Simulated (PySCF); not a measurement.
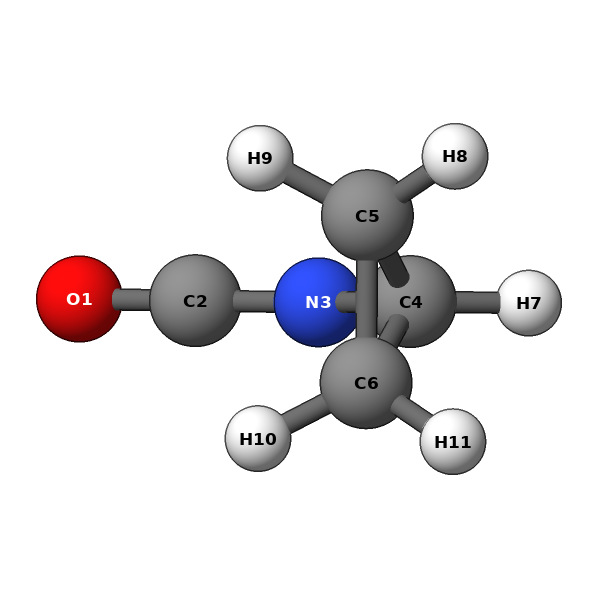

The questions are on Hirshfeld charges. The geometry was computed by an optimisation with PBE0-D3(BJ)/def2-SVP. No frequency run is at hand to confirm it as a minimum. Properties computed with PBE0/pcSseg-1 in benzene (IEF-PCM) (PySCF 2.14.0).

List the Hirshfeld charges.

```
atom  value (e)
  O1      −0.23
  C2       0.23
  N3      −0.13
  C4       0.02
  C5      −0.09
  C6      −0.09
  H7       0.06
  H8       0.06
  H9       0.05
 H10       0.05
 H11       0.06
```

Cost: the PBE0/pcSseg-1 NMR shielding run behind this (11 atoms in its input) took 9.3 s of wall time on one thread of Arm Neoverse V1, with a peak memory of 0.74 GiB. The host was shared with other jobs.
